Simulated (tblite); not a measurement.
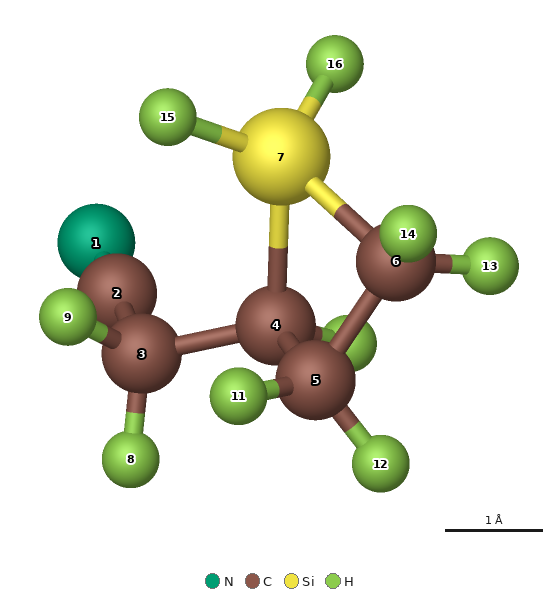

Fig. 1: The input geometry (ball-and-stick view, seen at a tilt; atoms are numbered from 1 in the order of the input). Bond lengths as drawn: C–C 1.48 to 1.52 Å, C–H 1.09 to 1.12 Å, C–N 1.16 Å, C–Si 1.86 to 1.89 Å and H–Si 1.46 Å.

**C5H9NSi: geometry relaxation (part 1 of 2)**

- system: C5H9NSi
- method: GFN2-xTB geometry optimisation, gas phase (tblite 0.8.0)

It belongs to a series of runs on one base structure; here: H on C replaced by CH2CN.

Output
```
step      E/eV     max force
  0    -540.16452    2.572
  1    -540.33760    5.870
  2    -540.40296    4.213
  3    -540.58339    1.141
  4    -540.64997    0.509
  5    -540.73203    1.033
  6    -540.76456    0.590
  7    -540.78960    0.367
  8    -540.80939    0.463
  9    -540.82638    0.471
 10    -540.83633    0.223
 11    -540.84291    0.214
 12    -540.84941    0.270
 13    -540.85632    0.303
 14    -540.86212    0.177
 15    -540.86632    0.150
 16    -540.86978    0.177
 17    -540.87329    0.220
 18    -540.87684    0.182
 19    -540.88007    0.155
 20    -540.88299    0.138
 21    -540.88598    0.193
 22    -540.88932    0.191
 23    -540.89284    0.173
 24    -540.89595    0.142
 25    -540.89836    0.131
 26    -540.90041    0.135
 27    -540.90265    0.121
 28    -540.90535    0.155
 29    -540.90821    0.125
 30    -540.91058    0.109
 31    -540.91240    0.114
 32    -540.91412    0.097
 33    -540.91599    0.154
 34    -540.91775    0.153
 35    -540.91899    0.088
 36    -540.91978    0.085
 37    -540.92047    0.087
 38    -540.92117    0.095
 39    -540.92178    0.086
 40    -540.92224    0.051
 41    -540.92265    0.050
 42    -540.92313    0.082
 43    -540.92367    0.096
 44    -540.92420    0.077
 45    -540.92468    0.077
 46    -540.92513    0.073
 47    -540.92565    0.103
 48    -540.92627    0.139
 49    -540.92697    0.105
 50    -540.92774    0.095
 51    -540.92852    0.114
 52    -540.92933    0.108
 53    -540.93023    0.190
 54    -540.93104    0.119
 55    -540.93154    0.063
 56    -540.93193    0.046
 57    -540.93225    0.073
 58    -540.93255    0.076
 59    -540.93285    0.054
 60    -540.93314    0.043
 61    -540.93338    0.034
 62    -540.93361    0.045
 63    -540.93381    0.044
 64    -540.93400    0.036
 65    -540.93416    0.032
 66    -540.93431    0.032
 67    -540.93448    0.036
 68    -540.93467    0.039
 69    -540.93487    0.030
 70    -540.93509    0.037
 71    -540.93533    0.047
 72    -540.93557    0.047
 73    -540.93575    0.034
 74    -540.93587    0.018
 75    -540.93594    0.020
 76    -540.93601    0.022
 77    -540.93605    0.018
 78    -540.93608    0.011
 79    -540.93610    0.009
```

Trajectory as extended XYZ (Å, eV, eV/Å), 14 of the 80 frames kept, from step=0 to step=79
```
16
Properties=species:S:1:pos:R:3:forces:R:3 step=0 energy=-540.16452
N    -2.3616    1.6238    2.1875    0.7390  -1.2970  -2.0360
C    -2.0364    0.9941    1.2647   -0.4850   0.4530   1.0490
C    -1.6029    0.1554    0.1265   -2.1140   1.0820   0.3260
C    -0.1792    0.4449   -0.2023   -1.1890  -0.2400   1.3180
C     0.4106   -0.3336   -1.3426    0.9240   1.1150  -1.0450
C     1.7477   -0.3920   -0.6267    2.3090  -0.9930  -0.5450
Si    0.9229   -0.4565    1.0359    0.4910   0.5960   1.2740
H    -2.2344    0.4183   -0.7497   -0.1320  -0.2120   0.4330
H    -1.7780   -0.9037    0.4094    0.0790   0.5530  -0.2760
H     0.0492    1.5044   -0.2918   -0.3120   0.0380  -0.0600
H    -0.0281   -1.3219   -1.5394    0.1010   0.5780  -0.0040
H     0.5072    0.3213   -2.2381   -0.4300  -0.9520   0.0320
H     2.3061    0.5713   -0.7463   -0.2530  -1.0370  -0.1130
H     2.3844   -1.2621   -0.8265    0.2240   0.4430  -0.5600
H     0.4439   -1.7725    1.4485    0.0010   0.0540   0.0240
H     1.4410    0.4177    2.0797    0.0460  -0.1810   0.1860
16
Properties=species:S:1:pos:R:3:forces:R:3 step=6 energy=-540.76456
N    -2.3412    1.6158    2.1638   -0.1390   0.2300   0.3530
C    -2.0915    0.9749    1.2544    0.0640  -0.2370  -0.5360
C    -1.6976    0.1869    0.1130   -0.0860   0.0810   0.0150
C    -0.2210    0.4283   -0.1402    0.0390   0.0370  -0.0620
C     0.4614   -0.2849   -1.3170    0.0110  -0.0470  -0.3070
C     1.8261   -0.4533   -0.6244    0.2490   0.0240  -0.2570
Si    0.9807   -0.4208    1.0782    0.0820   0.1290   0.1330
H    -2.3210    0.4233   -0.7550   -0.0400   0.0400   0.0700
H    -1.8131   -0.8606    0.3801   -0.3080  -0.2260  -0.0900
H    -0.0179    1.4884   -0.2668   -0.1280   0.2430   0.1820
H     0.0009   -1.2388   -1.5358   -0.1350  -0.3600   0.1230
H     0.4702    0.2608   -2.2723    0.1170   0.0630   0.3260
H     2.3544    0.4890   -0.7708    0.3140  -0.1680   0.0020
H     2.4711   -1.2804   -0.9315   -0.2210   0.1790  -0.1000
H     0.4572   -1.7426    1.4555    0.1090   0.1430   0.0800
H     1.4738    0.4230    2.1574    0.0710  -0.1330   0.0670
16
Properties=species:S:1:pos:R:3:forces:R:3 step=12 energy=-540.84941
N    -2.3549    1.6106    2.1490   -0.1050   0.1710   0.1810
C    -2.1111    0.9737    1.2333    0.0080  -0.2210  -0.1410
C    -1.7203    0.1749    0.1028    0.0050   0.0680  -0.0340
C    -0.2327    0.4296   -0.1352    0.0300  -0.0540   0.0540
C     0.4643   -0.2909   -1.3096    0.0220   0.1900  -0.0620
C     1.8476   -0.4477   -0.6451    0.1000  -0.0570  -0.0320
Si    1.0137   -0.3857    1.0725    0.0020  -0.0100   0.1270
H    -2.3448    0.4416   -0.7541    0.0430   0.0680  -0.0950
H    -1.8982   -0.8757    0.3401   -0.0170  -0.0720  -0.0150
H    -0.0702    1.5094   -0.2225   -0.0420  -0.0940  -0.0390
H     0.0021   -1.2660   -1.4980    0.1070   0.1640   0.0270
H     0.4864    0.2755   -2.2443   -0.0790  -0.0740   0.0410
H     2.4514    0.4494   -0.7946   -0.0690  -0.0290  -0.1040
H     2.4494   -1.2884   -0.9886   -0.1520  -0.0370   0.0950
H     0.4972   -1.6949    1.4846    0.0710   0.0100   0.0470
H     1.5124    0.3934    2.1981    0.0770  -0.0230  -0.0490
16
Properties=species:S:1:pos:R:3:forces:R:3 step=18 energy=-540.87684
N    -2.3885    1.6113    2.1339   -0.0270  -0.1350  -0.1190
C    -2.1395    0.9497    1.2333   -0.0190   0.0650   0.0280
C    -1.7318    0.1660    0.0948    0.0240   0.0040   0.0020
C    -0.2346    0.4231   -0.1160   -0.0780   0.0270   0.0620
C     0.4719   -0.2652   -1.3011   -0.1490  -0.0210   0.0940
C     1.8534   -0.4393   -0.6477   -0.0710  -0.0150   0.0370
Si    1.0360   -0.3745    1.0858   -0.0260   0.0330  -0.0570
H    -2.3192    0.4768   -0.7783    0.0380  -0.0290   0.0440
H    -1.9381   -0.8917    0.2999    0.0650   0.1030  -0.0680
H    -0.0997    1.5048   -0.2074    0.0470  -0.0140   0.0520
H     0.0289   -1.2436   -1.4801   -0.0640  -0.0400  -0.0780
H     0.4651    0.2925   -2.2368    0.0040   0.0500   0.0060
H     2.4824    0.4256   -0.8466    0.0490  -0.0150   0.0100
H     2.3857   -1.3258   -0.9726    0.0910  -0.0680   0.0160
H     0.5455   -1.6855    1.5246    0.0530   0.0060   0.0050
H     1.5750    0.3849    2.2030    0.0620   0.0490  -0.0330
16
Properties=species:S:1:pos:R:3:forces:R:3 step=24 energy=-540.89595
N    -2.4552    1.5803    2.1197   -0.0560  -0.0530  -0.0130
C    -2.1780    0.9333    1.2178   -0.0480   0.0420   0.0810
C    -1.7333    0.1743    0.0828   -0.0260  -0.0390  -0.0040
C    -0.2387    0.4260   -0.0857    0.0480   0.0030  -0.0790
C     0.4475   -0.2574   -1.2836    0.1310  -0.0470  -0.0300
C     1.8388   -0.4552   -0.6475    0.0240  -0.0180   0.0460
Si    1.0529   -0.3561    1.0979    0.0790  -0.0400  -0.0280
H    -2.2900    0.5013   -0.8012   -0.0120   0.0170  -0.0320
H    -1.9335   -0.8871    0.2418   -0.0310  -0.0420   0.0430
H    -0.0936    1.5060   -0.1652    0.0510   0.0440  -0.0020
H     0.0025   -1.2287   -1.5044   -0.0860   0.0380   0.0770
H     0.4369    0.3258   -2.2029    0.0490   0.0670  -0.0370
H     2.5036    0.3760   -0.8794   -0.0520   0.0050   0.0340
H     2.3564   -1.3658   -0.9366   -0.0560  -0.0340  -0.0630
H     0.6157   -1.6752    1.5601   -0.0120  -0.0020   0.0370
H     1.6604    0.4116    2.1750   -0.0030   0.0580  -0.0300
16
Properties=species:S:1:pos:R:3:forces:R:3 step=30 energy=-540.91058
N    -2.5470    1.5316    2.1147   -0.0570   0.0160   0.0570
C    -2.2161    0.9162    1.2099    0.0210  -0.0480  -0.0480
C    -1.7293    0.1795    0.0749    0.0510   0.0420   0.0220
C    -0.2266    0.4324   -0.0727    0.0390   0.0160   0.0440
C     0.4485   -0.2467   -1.2789   -0.0130   0.0410  -0.0030
C     1.8356   -0.4898   -0.6497   -0.0340  -0.0010  -0.0570
Si    1.0819   -0.3546    1.1013   -0.0430  -0.0100   0.0450
H    -2.2691    0.5176   -0.8182    0.0300   0.0000   0.0180
H    -1.9389   -0.8844    0.2182    0.0330   0.0050   0.0170
H    -0.0637    1.5121   -0.1364   -0.0580   0.0220  -0.0010
H    -0.0532   -1.1918   -1.4945    0.0810   0.0240  -0.0690
H     0.4567    0.3639   -2.1853    0.0160  -0.1030   0.0330
H     2.5056    0.3376   -0.8820    0.0330  -0.0970  -0.0100
H     2.3215   -1.4170   -0.9480   -0.0320   0.0850  -0.0440
H     0.6649   -1.6625    1.6092   -0.0260   0.0190   0.0500
H     1.7216    0.4649    2.1261   -0.0400  -0.0110  -0.0560
16
Properties=species:S:1:pos:R:3:forces:R:3 step=36 energy=-540.91978
N    -2.6339    1.4865    2.1122   -0.0060  -0.0100   0.0010
C    -2.2456    0.9006    1.2100    0.0030  -0.0020   0.0110
C    -1.7164    0.1879    0.0792    0.0000   0.0070   0.0040
C    -0.2146    0.4456   -0.0562   -0.0140  -0.0090  -0.0030
C     0.4475   -0.2307   -1.2720   -0.0210   0.0200  -0.0260
C     1.8267   -0.5133   -0.6534    0.0200  -0.0230  -0.0480
Si    1.0948   -0.3591    1.1057   -0.0250   0.0240  -0.0100
H    -2.2360    0.5337   -0.8224   -0.0200   0.0010   0.0150
H    -1.9281   -0.8782    0.2055    0.0530  -0.0010   0.0080
H    -0.0631    1.5283   -0.1127    0.0010  -0.0260   0.0020
H    -0.0661   -1.1635   -1.5079    0.0180  -0.0090  -0.0030
H     0.4752    0.3755   -2.1771   -0.0200   0.0480  -0.0090
H     2.5274    0.2833   -0.8925    0.0330   0.0270   0.0130
H     2.2783   -1.4448   -0.9780    0.0170  -0.0820   0.0140
H     0.6890   -1.6462    1.6722   -0.0340   0.0380   0.0120
H     1.7572    0.5033    2.0759   -0.0040  -0.0010   0.0200
16
Properties=species:S:1:pos:R:3:forces:R:3 step=43 energy=-540.92367
N    -2.6604    1.4683    2.1150    0.0380  -0.0540  -0.0700
C    -2.2502    0.8914    1.2158    0.0000   0.0380   0.0820
C    -1.7084    0.1887    0.0841   -0.0200  -0.0250   0.0050
C    -0.2089    0.4503   -0.0599   -0.0300   0.0180  -0.0080
C     0.4503   -0.2210   -1.2810    0.0010  -0.0120   0.0220
C     1.8274   -0.5251   -0.6645    0.0110   0.0000   0.0740
Si    1.0981   -0.3550    1.0990   -0.0120   0.0100   0.0040
H    -2.2402    0.5331   -0.8112    0.0080  -0.0260  -0.0010
H    -1.9026   -0.8804    0.2112    0.0000  -0.0050  -0.0060
H    -0.0607    1.5322   -0.1120    0.0150   0.0190  -0.0170
H    -0.0602   -1.1536   -1.5222   -0.0410   0.0080  -0.0210
H     0.4730    0.3957   -2.1789    0.0290   0.0220  -0.0180
H     2.5451    0.2603   -0.8917    0.0170   0.0060  -0.0320
H     2.2651   -1.4682   -0.9806   -0.0150  -0.0120  -0.0020
H     0.6678   -1.6194    1.6972   -0.0140   0.0110  -0.0150
H     1.7570    0.5117    2.0684    0.0150   0.0010   0.0020
```

The GFN2-xTB geometry optimisation behind this (16 atoms in its input) took 0.83 s of wall time on one thread of Arm Neoverse N1, with a peak memory of 0.18 GiB. The host was shared, so the time is rough.
